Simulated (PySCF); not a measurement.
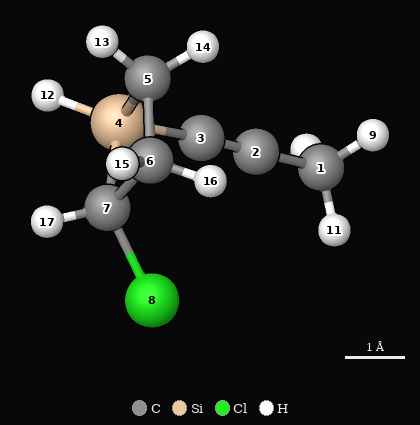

The structure (ball-and-stick view, seen at a tilt; atoms are numbered from 1 in the order of the input). Bond lengths as drawn: C–C 1.21 to 1.54 Å, C–Cl 1.79 Å, C–H 1.09 Å, C–Si 1.84 to 1.93 Å and H–Si 1.46 Å.

# NMR shielding calculation, with input and output: C₆H₉ClSi

- system: C₆H₉ClSi
- method: GIAO wB97X/pcSseg-1 NMR shielding, non-relativistic, gas phase (PySCF 2.14.0)

Some settings of this run were made unusual or wrong on purpose. The geometry comes from this level: GFN2-xTB. Figures and captions count atoms from 1; the log counts them from 0 in places.

### The input
```
{"job": {"kind": "nmr", "xc": "wB97X", "basis": "pcSseg-1", "pop": true, "grid": 0, "scf": {"max_cycle": 99}}, "charge": 0, "multiplicity": 1}
C      3.559227    -0.909306     0.101195
C      2.245840    -0.391077    -0.193927
C      1.151234     0.049253    -0.445866
Si    -0.555263     0.633538    -0.787977
C     -1.410642     1.532112     0.673135
C     -2.130580     0.237524     1.100462
C     -1.900740    -0.604846    -0.161972
Cl    -1.431359    -2.295091     0.172970
H      3.955787    -0.433298     0.997539
H      4.233150    -0.715311    -0.732803
H      3.500205    -1.984341     0.268317
H     -0.718106     1.150118    -2.146912
H     -2.114647     2.302548     0.363955
H     -0.781114     1.957841     1.450110
H     -3.182558     0.371979     1.351709
H     -1.631938    -0.218760     1.954079
H     -2.795494    -0.670853    -0.780644
```

The first line tells a small driver script what to run in PySCF; the rest is the geometry in Å.

Command:
```bash
OMP_NUM_THREADS=1 python <driver script> task.json out
```

### What the program printed
```
final grid: 15344 points
cycle   1  E = -983.4399952464  dE =  1.241e+00  |g| = 4.157e-01  |ddm| = 3.958e+00
cycle   2  E = -983.4740198970  dE = -3.402e-02  |g| = 3.049e-01  |ddm| = 8.977e-01
cycle   3  E = -983.4950003728  dE = -2.098e-02  |g| = 6.352e-02  |ddm| = 3.104e-01
cycle   4  E = -983.4959758625  dE = -9.755e-04  |g| = 3.606e-02  |ddm| = 9.586e-02
cycle   5  E = -983.4962870882  dE = -3.112e-04  |g| = 8.628e-03  |ddm| = 4.051e-02
cycle   6  E = -983.4963076474  dE = -2.056e-05  |g| = 2.949e-03  |ddm| = 1.299e-02
cycle   7  E = -983.4963105820  dE = -2.935e-06  |g| = 6.697e-04  |ddm| = 5.303e-03
cycle   8  E = -983.4963108414  dE = -2.594e-07  |g| = 2.339e-04  |ddm| = 2.170e-03
cycle   9  E = -983.4963108677  dE = -2.634e-08  |g| = 7.154e-05  |ddm| = 5.427e-04
cycle  10  E = -983.4963108719  dE = -4.156e-09  |g| = 2.436e-05  |ddm| = 2.427e-04
cycle  11  E = -983.4963108724  dE = -5.655e-10  |g| = 1.132e-05  |ddm| = 7.072e-05
converged SCF energy = -983.4963108724

GIAO shielding tensors (ppm)
atom      isotropic    diamagn.    paramagn.     s11        s22        s33       span
  0 C      185.030     249.403     -64.373    177.431    177.730    199.930     22.499
  1 C       70.127     276.145    -206.018    -27.227    -22.820    260.429    287.656
  2 C      110.283     256.904    -146.622     27.720     30.218    272.910    245.190
  3 Si     381.505     880.269    -498.763    356.815    374.117    413.583     56.768
  4 C      179.289     254.398     -75.109    163.092    180.467    194.309     31.217
  5 C      155.910     251.955     -96.045    129.738    152.363    185.629     55.890
  6 C      143.502     254.594    -111.092    111.334    149.091    170.081     58.747
  7 Cl     826.307    1148.113    -321.805    592.166    813.253   1073.502    481.336
  8 H       29.732      27.696       2.036     24.656     27.992     36.550     11.894
  9 H       29.726      25.283       4.443     24.597     27.791     36.789     12.193
 10 H       29.608      28.152       1.456     24.302     28.441     36.081     11.779
 11 H       26.824      29.173      -2.349     22.989     25.171     32.313      9.324
 12 H       30.564      30.581      -0.017     26.306     28.117     37.269     10.964
 13 H       30.409      31.708      -1.298     26.669     27.311     37.248     10.579
 14 H       28.982      30.228      -1.246     24.538     27.403     35.005     10.467
 15 H       29.531      32.044      -2.514     26.119     29.565     32.909      6.790
 16 H       28.103      31.537      -3.434     22.814     28.487     33.008     10.193
```

### Outcome

```tsv
quantity	value
outcome	converged
total energy	−983.496311 hartree
HOMO	−9.64 eV
LUMO	1.71 eV
dipole moment	2.19 D
isotropic shielding, C	70.1 to 185.0 ppm
isotropic shielding, Si	381.5 ppm
isotropic shielding, Cl	826.3 ppm
isotropic shielding, H	26.8 to 30.6 ppm
hardware	1 CPU thread, shared host
wall time	27 s
peak memory	0.96 GiB
```

### What went wrong

Some settings of this run were drawn to be unusual or wrong; see grid = 0. It converged; results that depend on the unusual settings are not reference values.

Hardware used: one thread of Intel Xeon Platinum 8375C. The machine was shared with other jobs.
